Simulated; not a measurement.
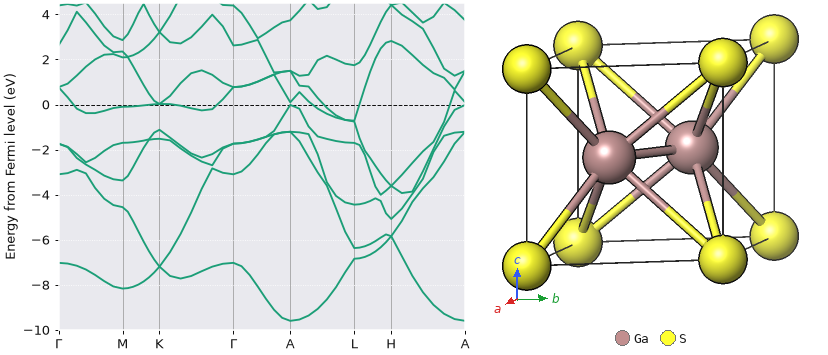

Band structure, beside the structure. Energies are counted from the Fermi level. The path runs straight from each named point to the next.

System: Ga2S, space group P6/mmm (No. 191), 3 atoms in the cell, a structure borrowed from another compound.

DFT with PBE, PAW plane waves, no spin polarisation, 7×7×7 k mesh, 420 eV cutoff.

### Is there a gap at the Fermi level?

A metal: bands cross the Fermi level along this path.

The structure was built from a prototype or by substitution, so it need not be a known phase. The cell is at 11 GPa in this functional.

The run behind this (3 atoms in its input) needed 25 s of wall time on one thread (processor not recorded). The program was a development build.
